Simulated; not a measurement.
## Single-point calculation, with input and output: TiGa₇O₁₂

The run: single-point calculation of TiGa₇O₁₂ (P1, 20 atoms in the cell). Method and program: DFT PBEsol, scalar-relativistic, plane waves, PAW, no spin polarisation.

The structure was built on a prototype by a generator; it need not be a known phase. Figures and captions count atoms from 1; the log counts them from 0 in places.

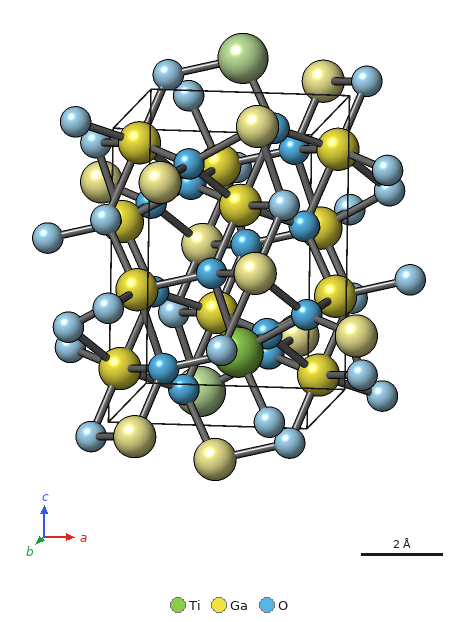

**Figure 1.** The structure as given in the input (ball-and-stick view of the cell of the calculation, seen at an oblique angle; neighbours outside the cell are drawn fainter).

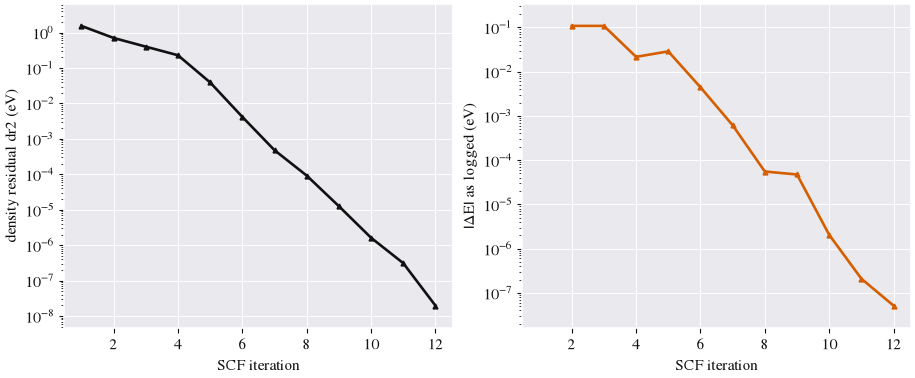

**Figure 2.** Convergence of the self-consistent field: density residual dr2 and size of the energy change against the SCF iteration. The residual falls at every step.

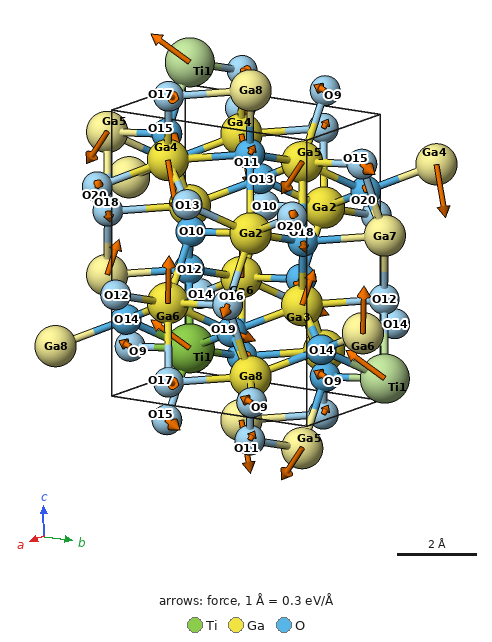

**Figure 3.** Forces on the atoms as orange arrows (ball-and-stick view of the cell of the calculation, seen slightly off an axis; neighbours outside the cell are drawn fainter; atoms are numbered from 1 in the order of the input). The largest act on Ga4 (0.42 eV/Å); Ga6 (0.39 eV/Å); Ti1 (0.37 eV/Å); Ga5 (0.34 eV/Å), among others. The geometry is not a stationary point of this energy.

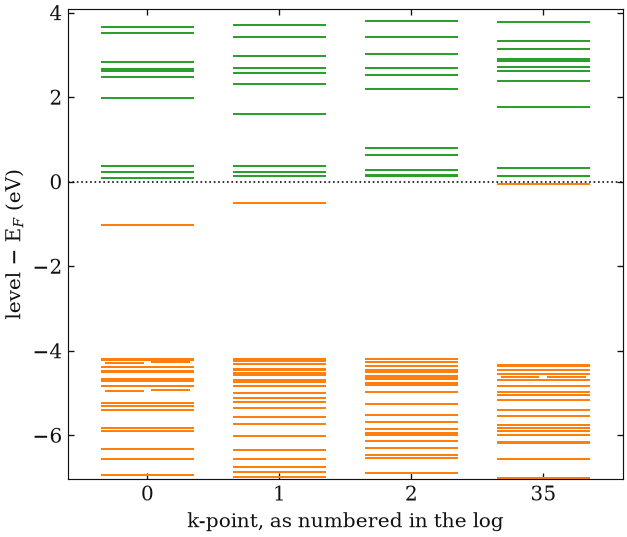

**Figure 4.** Kohn–Sham levels near the Fermi level (dotted) at the few k-points that the log prints; levels within 0.02 eV of each other stand side by side. The system is metallic on the full mesh.

These pictures come from the run below.

## The input
```yaml
crystal:
  lattice:
    - [-2.5079065, -4.34382147, 0.0]
    - [-2.5079065, 1.44794049, 4.51504602]
    - [-5.01581299, 2.89588098, -4.51504602]
  atoms:
    - { symbol: Ti, position: [0.5, 0.21192, 0.14404] }
    - { symbol: Ga, position: [0.0, 0.71192, 0.64404] }
    - { symbol: Ga, position: [0.5, 0.78808, 0.35596] }
    - { symbol: Ga, position: [0.0, 0.28808, 0.85596] }
    - { symbol: Ga, position: [0.5, 0.78808, 0.85596] }
    - { symbol: Ga, position: [0.0, 0.28808, 0.35596] }
    - { symbol: Ga, position: [0.5, 0.21192, 0.64404] }
    - { symbol: Ga, position: [0.0, 0.71192, 0.14404] }
    - { symbol: O, position: [0.3487, 0.8487, 0.0987] }
    - { symbol: O, position: [0.8487, 0.3487, 0.5987] }
    - { symbol: O, position: [0.8487, 0.6513, 0.9013] }
    - { symbol: O, position: [0.3487, 0.1513, 0.4013] }
    - { symbol: O, position: [0.3026, 0.5, 0.75] }
    - { symbol: O, position: [0.8026, 0.0, 0.25] }
    - { symbol: O, position: [0.6513, 0.1513, 0.9013] }
    - { symbol: O, position: [0.1513, 0.6513, 0.4013] }
    - { symbol: O, position: [0.1513, 0.3487, 0.0987] }
    - { symbol: O, position: [0.6513, 0.8487, 0.5987] }
    - { symbol: O, position: [0.6974, 0.5, 0.25] }
    - { symbol: O, position: [0.1974, 0.0, 0.75] }
basis:
  ecutwfc: 420
kpoints:
  mp_grid: { grid: [4, 4, 4] }
hamiltonian:
  xc: pbesol
scf:
  occupations: { method: gaussian, width: 0.1 }
output:
  forces: true
  stress: true
  eigenvalues: true
```

Launched with:
```bash
dft run input.yaml --threads 8 --pin off --max-ram 22528MiB --backend cpu --events-out ev --progress --plain --runs-dir out
```

## The program's output
```
Engine: dft, x86_64-unknown-linux-gnu
Pseudopotentials: kind: paw
Pseudopotential: Ti, paw, valence charge 12, recommended cutoff 420 eV (normal), Ti.paw
Pseudopotential: Ga, paw, valence charge 13, recommended cutoff 420 eV (normal), Ga.paw
Pseudopotential: O, paw, valence charge 6, recommended cutoff 420 eV (normal), O.paw
Functional definition: PBEsol
  exchange = pbesol_x
  correlation = pbesol_c
Crystal: 20 atoms, lattice volume = 196.746 Å³
Basis set: ecut = 420 eV, 3845 PW (Γ), exchange–correlation on 72×72×100 points (8 copies of the dense FFT grid, shifted against one another)
Bands: 108, of which v1, the nominal top of the filled ones, is band 88 counted from 1 (87 counted from 0)
Symmetry: 1 space group operations
Space group: P1 (ITA 1), of the structure as read, at distance tolerance 5.8e-5 Å
k-points: 36 of 64 (time reversal used)
Non-local potential: Ti, projectors of the file, l = 0: 3, l = 1: 2, l = 2: 3, l = 3: 1
Non-local potential: Ga, projectors of the file, l = 0: 2, l = 1: 2, l = 2: 3, l = 3: 1
Non-local potential: O, projectors of the file, l = 0: 2, l = 1: 2, l = 2: 1
PAW form: soft (Blöchl's): semilocal exchange-correlation on the pseudo side does not see the compensation charge
PAW frozen core: Ti, regenerated for the run's functional, and the local potential with it (the file was generated under x = pbe(κ = 0.804, μ = 0.2195149727645171), c = pbe(β = 0.06672455060314922))
PAW frozen core: Ga, regenerated for the run's functional, and the local potential with it (the file was generated under x = pbe(κ = 0.804, μ = 0.2195149727645171), c = pbe(β = 0.06672455060314922))
PAW frozen core: O, regenerated for the run's functional, and the local potential with it (the file was generated under x = pbe(κ = 0.804, μ = 0.2195149727645171), c = pbe(β = 0.06672455060314922))
PAW one-centre angular grid: Ti, 590 points (default); XC on 64 Gauss nodes
PAW one-centre angular grid: Ga, 590 points (default); XC on 64 Gauss nodes
PAW one-centre angular grid: O, 110 points (default); XC on 64 Gauss nodes
Initial density: superposition of atomic densities (neutral atoms: chi_scale 0, normalization atom), corrected by the library's trained network
Initial wavefunctions: pseudopotential atomic-orbital guess
Functional: x = pbesol(κ = 0.804, μ = 0.12345679012345678), c = pbesol(β = 0.046)
SCF iter   1: F=—  HF=-35416.248309 eV  |F-HF|=—  |Δ(HF+E_count)|=         —  Δρ=2.53e-2  dr2=1.54e0  ethr=1.77e-3  ⟨swp⟩=5.7  Hψ=15836  notcnv=0  defer=119
preconditioner: auto → LDOS  [metal: Δε(μ)=0.011 eV  Ē_g=16.437 eV  σ=0.100 eV  W_gap=0.06  n_scr=62 (ndim 8)  ℏωp=34.2 eV  f_vac=0.014  D(μ)=10.96/eV (n_scr^D=106)  β→1.0]
SCF iter   2: F=—  HF=-35416.139886 eV  |F-HF|=—  |Δ(HF+E_count)|=   1.08e-1  Δρ=1.93e-2  dr2=7.04e-1  ethr=8.78e-4  ⟨swp⟩=2.0  Hψ=6678  notcnv=0  defer=331
SCF iter   3: F=—  HF=-35416.032121 eV  |F-HF|=—  |Δ(HF+E_count)|=   1.08e-1  Δρ=1.08e-2  dr2=4.00e-1  ethr=4.02e-4  ⟨swp⟩=2.0  Hψ=5900  notcnv=0  defer=331
SCF iter   4: F=—  HF=-35416.010473 eV  |F-HF|=—  |Δ(HF+E_count)|=   2.16e-2  Δρ=1.02e-2  dr2=2.29e-1  ethr=2.29e-4  ⟨swp⟩=2.0  Hψ=3784  notcnv=0  defer=331
SCF iter   5: F=—  HF=-35415.981792 eV  |F-HF|=—  |Δ(HF+E_count)|=   2.87e-2  Δρ=3.64e-3  dr2=3.91e-2  ethr=1.31e-4  ⟨swp⟩=1.9  Hψ=3934  notcnv=0  defer=331
SCF iter   6: F=—  HF=-35415.977357 eV  |F-HF|=—  |Δ(HF+E_count)|=   4.43e-3  Δρ=1.31e-3  dr2=4.17e-3  ethr=2.23e-5  ⟨swp⟩=1.9  Hψ=3701  notcnv=0  defer=329
SCF iter   7: F=—  HF=-35415.976743 eV  |F-HF|=—  |Δ(HF+E_count)|=   6.14e-4  Δρ=5.06e-4  dr2=4.79e-4  ethr=2.38e-6  ⟨swp⟩=2.0  Hψ=6676  notcnv=0  defer=329
SCF iter   8: F=—  HF=-35415.976687 eV  |F-HF|=—  |Δ(HF+E_count)|=   5.53e-5  Δρ=2.78e-4  dr2=9.20e-5  ethr=2.74e-7  ⟨swp⟩=2.1  Hψ=6728  notcnv=0  defer=329
SCF iter   9: F=—  HF=-35415.976735 eV  |F-HF|=—  |Δ(HF+E_count)|=   4.74e-5  Δρ=8.69e-5  dr2=1.26e-5  ethr=5.26e-8  ⟨swp⟩=2.3  Hψ=6931  notcnv=0  defer=329
SCF iter  10: F=—  HF=-35415.976733 eV  |F-HF|=—  |Δ(HF+E_count)|=   2.05e-6  Δρ=3.81e-5  dr2=1.62e-6  ethr=7.22e-9  ⟨swp⟩=2.3  Hψ=5513  notcnv=0  defer=329
SCF iter  11: F=—  HF=-35415.976732 eV  |F-HF|=—  |Δ(HF+E_count)|=   2.09e-7  Δρ=1.39e-5  dr2=3.11e-7  ethr=9.27e-10  ⟨swp⟩=2.1  Hψ=6781  notcnv=0  defer=329
SCF iter  12: F=-35415.976732 eV  HF=-35415.976732 eV  |F-HF|=3.02e-9  |Δ(HF+E_count)|=   5.15e-8  Δρ=3.77e-6  dr2=1.97e-8  ethr=5.71e-11  ⟨swp⟩=10.8  Hψ=17397  notcnv=0
SCF 1 converged in 12 iterations: F = -35415.976732 eV  dr2 = 1.97e-8
  greatest PAW one-centre occupation: 0.999 electrons in one spin orbital (limit 2), on the Ti atom at site 0 (counted from 0), in its partial waves of l = 0
SCF converged after 12 iterations
Free energy (F): -35415.976732 eV
Harris-Foulkes:  -35415.976732 eV  (|F-HF|=3.02e-9)
Internal energy: -35415.931100 eV  (E = F + TS)
E sigma→0 (E₀):  -35415.953916 eV
Entropy (-TS):   -0.045633 eV (-2.282 meV/atom)
Fermi energy:    13.047466 eV
--- Per-component energies (eV) ---
  E_band       = -173.946930
  E_kinetic    = 3194.430934
  E_local      = -16249.068339  (includes V_loc(G=0)·N_el)
  E_nonlocal   = 3627.759660
  E_hartree    = 7243.794340
  E_xc         = -1442.697072
  E_vxc        = -1643.322604  (∫ρ·V_xc dr)
  E_paw        = -16564.439338  (= ΣΔE_a)
  E_vpaw       = -3591.365491  (= ΣTr[D̂ρ^β])
  E_aug_tail   = 0.028903  (compensation charges beyond the density's cutoff)
  E_ewald      = -15232.343872
  E_core_change = 6.603684  (= ΣΔE_core)
  E_smearing   = -0.045633  (= −TS)
  E_closure    = 0.000000  (closes the sum)
  Σ components = -35415.976732   (vs F -35415.976732, Δ=0.00e0)
--- Forces (eV/Å), atoms counted from 1 ---
  atom   1  Ti    -0.04170825    -0.08121872    -0.36269415
  atom   2  Ga    -0.00320203     0.00567641    -0.06326446
  atom   3  Ga    -0.18381530     0.19754997    -0.11404923
  atom   4  Ga     0.18826589    -0.18421948     0.32800341
  atom   5  Ga     0.31867640    -0.11331764     0.00874789
  atom   6  Ga    -0.32294107     0.09513398    -0.20305884
  atom   7  Ga     0.07423479    -0.02668501    -0.00036290
  atom   8  Ga    -0.06757387     0.00606853     0.04166575
  atom   9  O      0.03889468    -0.00220420    -0.10618870
  atom  10  O      0.06963303     0.00775707     0.04332394
  atom  11  O     -0.03837072     0.07404949    -0.02393766
  atom  12  O      0.00235481     0.05983910    -0.02353078
  atom  13  O     -0.00758780    -0.00538866    -0.07039474
  atom  14  O     -0.02570435    -0.05635321     0.05006790
  atom  15  O     -0.05472369    -0.03422557     0.14832834
  atom  16  O      0.02586424    -0.11451040     0.05240350
  atom  17  O      0.06465692     0.10316965     0.05520961
  atom  18  O      0.06463847    -0.01586509     0.06482457
  atom  19  O     -0.01712934     0.08112015     0.18437651
  atom  20  O     -0.08445222     0.00361375    -0.00943962
  max |Σ_I F_I| component: 3.03e-5 eV/Å
--- Stress (GPa, compression-positive) ---
        1.718371       0.013379       0.097419
        0.013379       1.634454      -0.073664
        0.097419      -0.073664       0.309744
  P = ⅓ Tr σ = 1.2209 GPa (12.209 kbar)
--- Band table (eV; the first three rows and the last of 36) ---
  k-point 0: bands = ["-45.6305", "-22.1272", "-22.0884", "-22.0743", "-9.6609", "-8.7757", "-8.1339", "-8.0765", "-7.9445", "-7.7948", "-7.7650", "-7.7444", "-7.7118", "-7.6780", "-7.6282", "-7.6126", "-3.6271", "-3.5981", "-3.5569", "-3.5278", "-3.5096", "-3.4959", "-3.4859", "-3.4785", "-3.4701", "-3.4589", "-3.4399", "-3.4165", "-3.3951", "-3.3897", "-3.3519", "-3.3344", "-3.3305", "-3.3189", "-3.3145", "-3.2891", "-3.2760", "-3.2504", "-3.2351", "-3.2240", "-3.1969", "-3.1915", "-3.1801", "-3.1587", "-3.1414", "-3.0712", "-3.0218", "-2.8491", "-2.6268", "-2.4863", "-2.3145", "1.8928", "2.6237", "2.9361", "3.4400", "3.9235", "3.9374", "4.4037", "4.6823", "4.8124", "4.9507", "5.1544", "5.2529", "5.3760", "5.6957", "5.7289", "5.9322", "6.1132", "6.4955", "6.7295", "7.1405", "7.2256", "7.6476", "7.7482", "7.8120", "8.1011", "8.1139", "8.2073", "8.3213", "8.3755", "8.5422", "8.5707", "8.6638", "8.7661", "8.7712", "8.8191", "8.8510", "12.0092", "13.1374", "13.2768", "13.4046", "15.0138", "15.5265", "15.6522", "15.7181", "15.8707", "16.5736", "16.7162", "17.4518", "17.8296", "18.0906", "18.4174", "18.8773", "19.2227", "19.2967", "19.6730", "19.9985", "20.2437"]
  k-point 1: bands = ["-45.6305", "-22.1272", "-22.0884", "-22.0743", "-9.5705", "-8.9806", "-8.0609", "-7.9829", "-7.8958", "-7.8078", "-7.7789", "-7.7617", "-7.7230", "-7.7037", "-7.6459", "-7.6294", "-3.6270", "-3.5792", "-3.5586", "-3.5211", "-3.5059", "-3.4910", "-3.4816", "-3.4707", "-3.4566", "-3.4516", "-3.4314", "-3.4126", "-3.3945", "-3.3839", "-3.3580", "-3.3477", "-3.3299", "-3.3256", "-3.3112", "-3.2916", "-3.2758", "-3.2600", "-3.2323", "-3.2143", "-3.1955", "-3.1923", "-3.1736", "-3.1521", "-3.1005", "-3.0611", "-3.0117", "-2.8634", "-2.6479", "-2.5455", "-2.3278", "2.0092", "2.5811", "2.7959", "3.1910", "3.7995", "4.1033", "4.2962", "4.6089", "4.7374", "5.0101", "5.2042", "5.3728", "5.4835", "5.7941", "6.0520", "6.1839", "6.2907", "6.4923", "6.7040", "7.0330", "7.3026", "7.4885", "7.6824", "7.8295", "7.9208", "8.0484", "8.2115", "8.2941", "8.3552", "8.4740", "8.5108", "8.5784", "8.6216", "8.7252", "8.8121", "8.8574", "12.5494", "13.1686", "13.2839", "13.4163", "14.6530", "15.3617", "15.6056", "15.7305", "16.0219", "16.4628", "16.7472", "17.3651", "18.0767", "18.2574", "18.4039", "18.5744", "19.1047", "19.4485", "19.7378", "20.1926", "20.4100"]
  k-point 2: bands = ["-45.6305", "-22.1272", "-22.0884", "-22.0743", "-9.3475", "-9.2883", "-7.9360", "-7.9291", "-7.8754", "-7.8407", "-7.8089", "-7.7564", "-7.7313", "-7.7109", "-7.6837", "-7.6480", "-3.6269", "-3.5673", "-3.5410", "-3.5261", "-3.5139", "-3.4866", "-3.4764", "-3.4629", "-3.4525", "-3.4261", "-3.4196", "-3.4096", "-3.3928", "-3.3826", "-3.3646", "-3.3468", "-3.3387", "-3.3340", "-3.3106", "-3.2972", "-3.2797", "-3.2641", "-3.2411", "-3.2076", "-3.1958", "-3.1864", "-3.1518", "-3.1264", "-3.1054", "-3.0474", "-2.9493", "-2.8258", "-2.7665", "-2.5938", "-2.3375", "2.2209", "2.4435", "2.6847", "2.9817", "3.6575", "4.1141", "4.4750", "4.6352", "4.7011", "4.8042", "5.1522", "5.3604", "5.8587", "5.8831", "6.1424", "6.5115", "6.5863", "6.7550", "6.9034", "7.0441", "7.1105", "7.1943", "7.3677", "7.5230", "7.7969", "8.0638", "8.2322", "8.2861", "8.3724", "8.4273", "8.4539", "8.5504", "8.5933", "8.6834", "8.7723", "8.8535", "13.1732", "13.2031", "13.3315", "13.6822", "13.8538", "15.2478", "15.5639", "15.7411", "16.0743", "16.4611", "16.8458", "17.2599", "18.1212", "18.1690", "18.4937", "18.7034", "18.9598", "19.3795", "20.0531", "20.3883", "20.5118"]
  k-point 35: bands = ["-45.6305", "-22.1284", "-22.0899", "-22.0751", "-8.5730", "-8.5561", "-8.5193", "-8.4202", "-8.0296", "-8.0062", "-7.9948", "-7.9065", "-7.7484", "-7.7017", "-7.6906", "-7.6239", "-3.5776", "-3.5612", "-3.5556", "-3.5426", "-3.4980", "-3.4860", "-3.4813", "-3.4714", "-3.4669", "-3.4624", "-3.4478", "-3.4363", "-3.4256", "-3.4069", "-3.3728", "-3.3361", "-3.3287", "-3.3070", "-3.2992", "-3.2890", "-3.2785", "-3.2678", "-3.2468", "-3.2201", "-3.2087", "-3.1973", "-3.1774", "-3.1642", "-3.1555", "-3.1291", "-3.1264", "-2.8200", "-2.7063", "-2.5247", "-2.5145", "2.8997", "3.2081", "3.2891", "3.4157", "3.5924", "3.9302", "3.9615", "4.9190", "4.9892", "5.1932", "5.3515", "5.4223", "5.5734", "5.8488", "5.9090", "6.0329", "6.4821", "6.8596", "6.8830", "7.0440", "7.1495", "7.2213", "7.2902", "7.5049", "7.6474", "7.8899", "7.9972", "8.0810", "8.2144", "8.3515", "8.4153", "8.4246", "8.4862", "8.5941", "8.6745", "8.7157", "12.9990", "13.1715", "13.3615", "14.8138", "15.4196", "15.6695", "15.7515", "15.8888", "15.9549", "16.1774", "16.3800", "16.8155", "17.4841", "17.7663", "17.9607", "18.0172", "19.0496", "19.3848", "19.4606", "19.6859", "20.7826"]
```

## Summary

| quantity | value |
| --- | --- |
| outcome | converged |
| space group (tolerance 0.01 Å) | P1 (1) |
| electrons treated | 175 |
| free energy | −35415.9767 eV |
| Fermi energy | 13.047 eV |
| gap on the k-point mesh | none (metallic) |
| pressure | 1.22 GPa |
| largest force (length of the vector) | 0.421 eV/Å |
| hardware | 8 threads of Intel Xeon (Granite Rapids), 32 GiB of memory available, shared host |
| wall time | 11 s (CPU time 73 s) |
| peak memory | 1.4 GiB |

## Remarks

The cell holds an odd number of electrons but the run has no spin polarisation, so it comes out as a metal.
